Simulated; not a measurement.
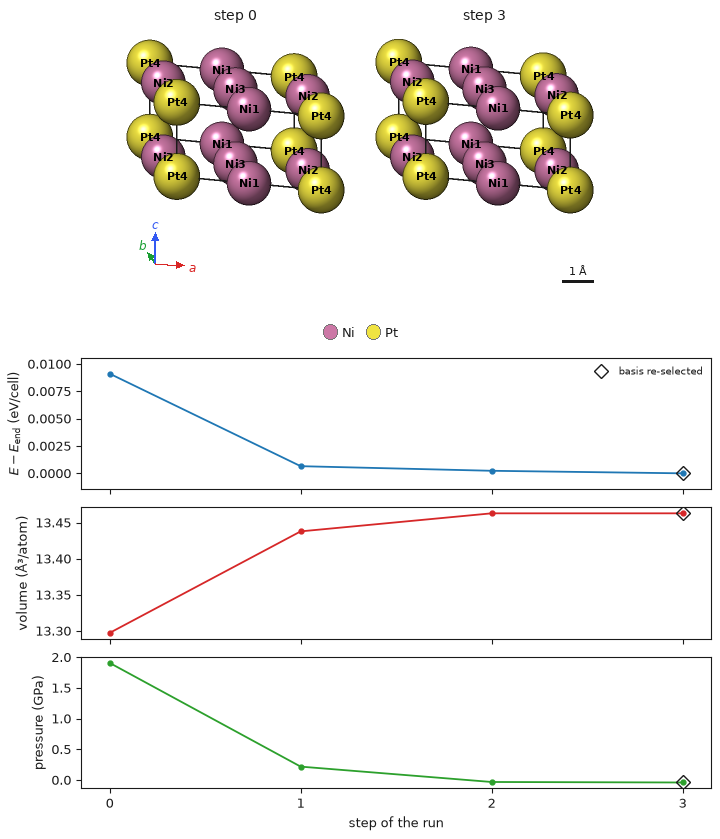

First and last geometry of a relaxation of crystalline Ni$_{3}$Pt (a generated structure, set up in P6/mmm) (coarse preliminary run), with the history of the run. A spheres-only model of the cell of the calculation, seen slightly off an axis.

All numbers below come from an electronic-structure code, DFT PBE, scalar-relativistic, plane waves, PAW. (plane-wave cutoff 420 eV; k-point mesh 6 × 6 × 8; occupations gaussian; smearing width 0.1 eV; no spin polarisation; cell and atoms relaxed; force threshold 0.04 eV/Å; at most 70 steps)

What do the curves and the structures tell?

It converged. No atom moves by more than 0.005 Å relative to the cell. Cell: a = b 4.971 → 4.972 Å (0.0 %), c 2.486 → 2.515 Å (+1.2 %). Volume +1.2 %. Near-neighbour distances that change, for instance: Ni1–Ni1 2.486 → 2.515 Å, Pt4–Pt4 2.486 → 2.515 Å. The space group stays P6/mmm (No. 191). Over 2 accepted moves (3 points after the start) the energy falls by 9.1 meV per cell of the calculation. All forces vanish by symmetry, so only the cell relaxes. Pressure: 1.91 GPa at the start and −0.04 GPa at the end. The SCF was repeated once at an unchanged geometry on a basis and grid sized afresh for the cell, which shifted the energy by 0.2 meV per cell of the calculation at most.

```csv
step,"E − E(0), meV/atom","pressure, GPa","volume, Å³/atom",note
0,0.00,1.91,13.297,
1,-2.11,0.22,13.438,
2,-2.22,-0.03,13.463,
3,-2.28,-0.04,13.463,"same geometry, new basis"
```

Cost: the PBE cell relaxation behind this (4 atoms in its input) took 6 s on 4 threads of Arm Neoverse V1, with a peak memory of 0.43 GiB. Launch command: `dft run input.yaml --threads 4 --pin off --max-ram 8192MiB --backend cpu --events-out ev --progress --plain --runs-dir out`. The host was shared, so the time is rough. The program was a development build.
